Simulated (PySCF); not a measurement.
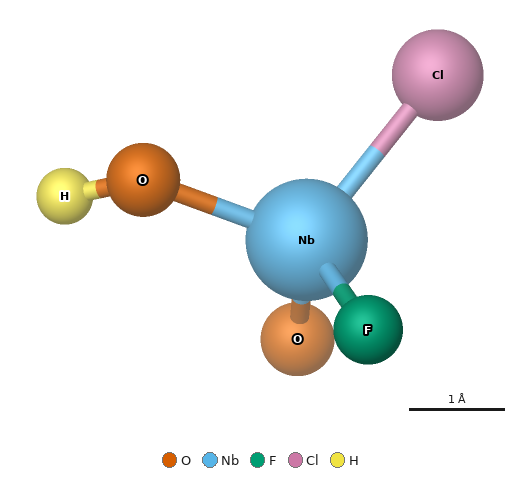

Figure 1. The structure as given in the input (ball-and-stick view, seen at a tilt). Sticks mark near contacts. Bond lengths as drawn: Cl–Nb 2.30 Å, F–Nb 1.86 Å, H–O 0.96 Å and Nb–O 1.68 to 1.87 Å.

# Run report: NbHClO$_{2}$F, polarizability calculation

The run: polarizability calculation of NbHClO$_{2}$F. Method and program: HF/ANO-RCC-MB, RHF, sfX2C (PySCF 2.14.0).

The geometry comes from this level: PBE0-D4/def2-TZVP.

## Input (run.py)
```python
import numpy
from pyscf import gto, scf
from pyscf.prop.polarizability import rhf

molecule = gto.M(
    atom='''
O     -2.859345    -0.350922     1.690738
Nb    -0.594508     0.078991    -0.503801
O      2.512202    -0.750221     0.980957
F     -1.265361    -2.059613    -3.218959
Cl    -0.616807     4.247915    -1.704722
H      2.902997    -1.287092     2.668482
''',
    unit='bohr',
    basis='ano-rcc-mb',
    verbose=4,
    max_memory=1860,
    charge=0,
)

hf = scf.RHF(molecule)
hf = hf.x2c()
hf.conv_tol = 1e-10
hf.kernel()
if not hf.converged:
    hf = hf.newton().run(hf.mo_coeff, hf.mo_occ)

energy = hf.e_tot
print(f'total energy: {energy:.8f} hartree')
pol = rhf.Polarizability(hf)
alpha = pol.polarizability()
print('isotropic polarizability %.4f bohr^3' % (numpy.trace(alpha) / 3))
alpha_w = pol.polarizability_with_freq(freq=0.0774)
beta = pol.hyper_polarizability()
```

Launched with:
```bash
OMP_NUM_THREADS=1 python run.py
```

## Output
```
PySCF version 2.14.0

[INPUT] num. atoms = 6
[INPUT] num. electrons = 84
[INPUT] charge = 0
[INPUT] spin (= nelec alpha-beta = 2S) = 0
[INPUT] symmetry False subgroup None
[INPUT] Mole.unit = bohr
[INPUT] Symbol           X                Y                Z      unit          X                Y                Z       unit  Magmom
[INPUT]  1 O     -1.513100212158  -0.185699925210   0.894700019236 AA   -2.859345000000  -0.350922000000   1.690738000000 Bohr   0.0
[INPUT]  2 Nb    -0.314600085310   0.041800237068  -0.266600008039 AA   -0.594508000000   0.078991000000  -0.503801000000 Bohr   0.0
[INPUT]  3 O      1.329400047628  -0.396999856354   0.519100089292 AA    2.512202000000  -0.750221000000   0.980957000000 Bohr   0.0
[INPUT]  4 F     -0.669600204787  -1.089900262915  -1.703399745686 AA   -1.265361000000  -2.059613000000  -3.218959000000 Bohr   0.0
[INPUT]  5 Cl    -0.326400207936   2.247899811925  -0.902100033354 AA   -0.616807000000   4.247915000000  -1.704722000000 Bohr   0.0
[INPUT]  6 H      1.536199855769  -0.681099754757   1.412099862150 AA    2.902997000000  -1.287092000000   2.668482000000 Bohr   0.0

nuclear repulsion = 582.670536383938
number of shells = 12
number of NR pGTOs = 324
number of NR cGTOs = 52
basis = ano-rcc-mb
ecp = {}

******** <class 'pyscf.x2c.sfx2c1e.sfX2C1eRHF'> ********
method = sfX2C1eRHF
initial guess = minao
damping factor = 0
level_shift factor = 0
DIIS = <class 'pyscf.scf.diis.CDIIS'>
diis_start_cycle = 1
diis_space = 8
diis_damp = 0
SCF conv_tol = 1e-10
SCF conv_tol_grad = None
SCF max_cycles = 50
direct_scf = True
direct_scf_tol = 1e-13

******** <class 'pyscf.x2c.sfx2c1e.SpinFreeX2CHelper'> ********
approx = 1e
xuncontract = 1
Set gradient conv threshold to 1e-05
Initial guess from minao.
init E= -4528.16033317183
  HOMO = -0.483024814945194  LUMO = -0.0351536055336855  gap/eV = 12.18720
cycle= 1 E= -4527.80422881144  delta_E= 0.356  |g|= 0.898  |ddm|= 3.56
  HOMO = -0.408597812388523  LUMO = -0.130011670822823  gap/eV = 7.58072
cycle= 2 E= -4527.46728264696  delta_E= 0.337  |g|= 1.62  |ddm|= 2.62
  HOMO = -0.476328356827807  LUMO = -0.0252035666435597  gap/eV = 12.27573
cycle= 3 E= -4528.12821781517  delta_E= -0.661  |g|= 0.132  |ddm|= 1.49
  HOMO = -0.478939797227337  LUMO = -0.000783841463657509  gap/eV = 13.01129
cycle= 4 E= -4528.13416562405  delta_E= -0.00595  |g|= 0.0473  |ddm|= 0.216
  HOMO = -0.484858210768176  LUMO = 0.00149921464145353  gap/eV = 13.23446
cycle= 5 E= -4528.1349554783  delta_E= -0.00079  |g|= 0.00842  |ddm|= 0.0684
  HOMO = -0.484284778125204  LUMO = 0.000395831614567022  gap/eV = 13.18883
cycle= 6 E= -4528.13501752581  delta_E= -6.2e-05  |g|= 0.00433  |ddm|= 0.0211
  HOMO = -0.484240231651094  LUMO = 0.000406224270407485  gap/eV = 13.18790
cycle= 7 E= -4528.13503976364  delta_E= -2.22e-05  |g|= 0.0023  |ddm|= 0.0139
  HOMO = -0.48430351001994  LUMO = 0.000601857232784164  gap/eV = 13.19495
cycle= 8 E= -4528.13504873866  delta_E= -8.98e-06  |g|= 0.000679  |ddm|= 0.0125
  HOMO = -0.484129449763858  LUMO = 0.000557805433803016  gap/eV = 13.18901
cycle= 9 E= -4528.13504969808  delta_E= -9.59e-07  |g|= 0.000285  |ddm|= 0.00393
  HOMO = -0.484155145294502  LUMO = 0.000572868751245736  gap/eV = 13.19012
cycle= 10 E= -4528.13504986002  delta_E= -1.62e-07  |g|= 0.000129  |ddm|= 0.00148
  HOMO = -0.484125110080416  LUMO = 0.000559499932683116  gap/eV = 13.18894
cycle= 11 E= -4528.13504989484  delta_E= -3.48e-08  |g|= 5.89e-05  |ddm|= 0.000712
  HOMO = -0.484130816584387  LUMO = 0.000561145206202207  gap/eV = 13.18914
cycle= 12 E= -4528.13504990189  delta_E= -7.06e-09  |g|= 1.74e-05  |ddm|= 0.000367
  HOMO = -0.484128939566465  LUMO = 0.000564065118556556  gap/eV = 13.18917
cycle= 13 E= -4528.13504990238  delta_E= -4.84e-10  |g|= 7.36e-06  |ddm|= 9.28e-05
  HOMO = -0.484129262857262  LUMO = 0.000563776836824292  gap/eV = 13.18917
cycle= 14 E= -4528.13504990242  delta_E= -3.91e-11  |g|= 2.3e-06  |ddm|= 2.48e-05
  HOMO = -0.484128888152538  LUMO = 0.000563589810528065  gap/eV = 13.18915
```

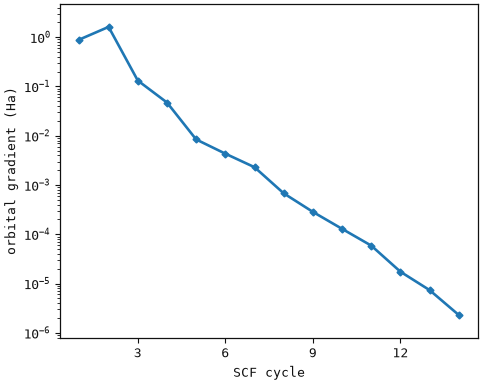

Figure 2. Convergence of the self-consistent field: orbital gradient against the SCF cycle. The residual falls almost steadily, with no more than small rises.

```
Extra cycle  E= -4528.13504990242  delta_E= -2.73e-12  |g|= 2.15e-06  |ddm|= 5.75e-06
converged SCF energy = -4528.13504990242
total energy: -4528.13504990 hartree
Isotropic polarizability 33.2715989445
Polarizability anisotropy 7.8193147461
isotropic polarizability 33.2716 bohr^3
```

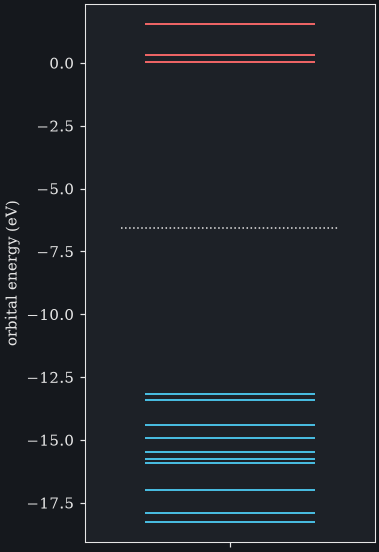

Figure 3. Orbital energies near the frontier; the dotted line parts filled from empty levels, and levels within 0.02 eV of each other stand side by side. Highest filled −13.17 eV, lowest empty 0.02 eV, 13.19 eV apart.

## Key numbers

```tsv
quantity	value
outcome	converged
total energy	−4528.135050 hartree
basis functions	52
HOMO	−13.17 eV
LUMO	0.02 eV
dipole moment	2.81 D
hardware	1 thread of Arm Neoverse V1, 24 GiB of memory available, shared host
wall time	19 s
peak memory	0.17 GiB
```
